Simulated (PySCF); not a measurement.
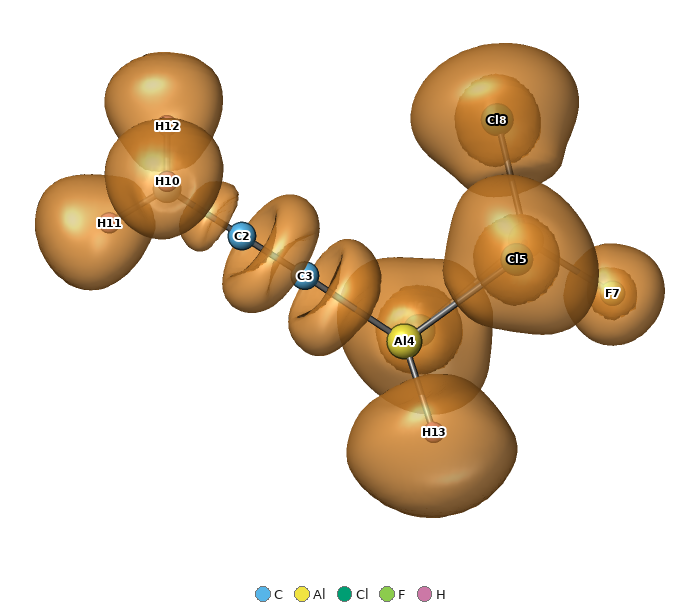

C₃H₄Al₂Cl₃F. Isosurface of the ELF at 0.75 (orange), seen at a tilt. Only the valence region is drawn (cores and ρ < 0.01 e/Å³ removed).

Geometry: GFN2-xTB.

Theory: PBE0/pcSseg-1, SCF density, gas phase, non-relativistic in PySCF 2.14.0.

Input file:

```
{"job": {"kind": "nmr", "xc": "PBE0", "basis": "pcSseg-1"}, "charge": 0, "multiplicity": 1}
C      3.319934    -0.155248     0.005193
C      1.963239    -0.036419    -0.480047
C      0.821120     0.061598    -0.884584
Al    -0.967690     0.253053    -1.586338
Cl    -2.038818     1.650063    -0.274642
Al    -3.139085    -0.043191     0.610459
F     -4.690822     0.120147     0.070458
Cl    -2.614131    -0.397140     2.528105
Cl    -2.169437    -1.416920    -0.815650
H      3.863101     0.772662    -0.175428
H      3.829959    -0.969719    -0.509485
H      3.316902    -0.360652     1.075533
H     -1.498660     0.522253    -3.002273
```

Command:

```sh
OMP_NUM_THREADS=1 python probes_run.py task.json out
```

Identify the bonds, lone pairs and shells in this picture.

Answer. The surface consists of two regions between bonded C–C atoms (shared pairs), four regions around hydrogen nuclei, one lobe of the valence shell of C pointing towards Al (polar bonds), three regions on Cl in which the atom's valence shell and bonds are merged and one region wrapped around F (its valence shell).

Values along some short contacts:
C–C (1.22 Å): the ELF peaks at about 0.90 between the atoms; a short, multiple covalent bond. Al–F (1.65 Å): the ELF peaks at about 0.85 in the valence shell of F, 0.5 Å from its nucleus, and is about 0.30 at the midpoint.

Run time: the PBE0/pcSseg-1 NMR shielding run behind this (13 atoms in its input) took 41 s of wall time on one thread of AMD EPYC 9R14, with a peak memory of 0.98 GiB. The host was shared with other jobs.
